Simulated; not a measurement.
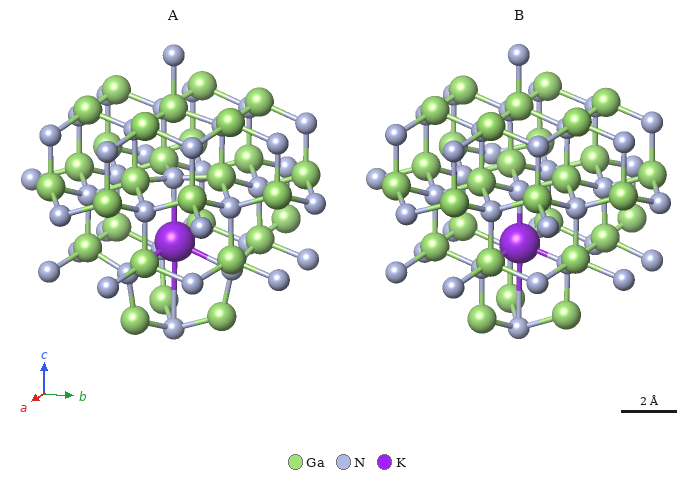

Two geometries of a defect cell of composition Ga$_{47}$N$_{48}$K (cell charge −2), drawn at one scale. One is the start of a relaxation, the other its converged end. A ball-and-stick model of the atoms within 5.8 Å of the atom that moves most (axes of the cell of the calculation (origin shifted)), seen slightly off an axis.

Computed with DFT, PBEsol, PAW, plane waves. Settings: plane-wave cutoff 420 eV; k-point mesh 1 × 1 × 1; mesh shifted by (0.25, 0.25, 0.25); no spin polarisation; atoms relaxed in a fixed cell; force threshold 0.03 eV/Å; at most 80 steps.

Question: Which one is relaxed?

Answer: Structure A is the relaxed one. The atoms of the start lie slightly off their symmetric places, so part of the fall in energy undoes that. The largest move is that of an N atom, 0.50 Å along +c. Largest moves by element: N 0.50 Å, Ga 0.11 Å, K 0.09 Å. The cell doesn't change. Among the contacts that change: K–N 1.942 → 2.378 Å, K–N 1.984 → 2.409 Å, K–N 1.967 → 2.389 Å, Ga–K 3.141 → 3.282 Å. Bond angles that change, for instance: Ga–N–K 110.2° → 96.2°, Ga–N–K 108.7° → 94.7°, Ga–N–K 109.9° → 96.6°. Over 5 geometry steps the energy falls by 6.356 eV per cell of the calculation. The largest force component goes from 6.8 to 0.011 eV/Å.

Limits of the set-up: the cell is charged, on a uniform background, and energies carry no finite-size correction.

The PBEsol relaxation behind this (96 atoms in its input) took 11 s of wall time on one NVIDIA GB300 GPU, with 8 threads of Arm Neoverse V2. Command: `dft run in.yaml --threads 8 --pin off --max-ram 118750MiB --runs-dir r --events-out ev --progress --plain --backend cuda --devices 0,`. The host was shared with other jobs. The program was a development build.
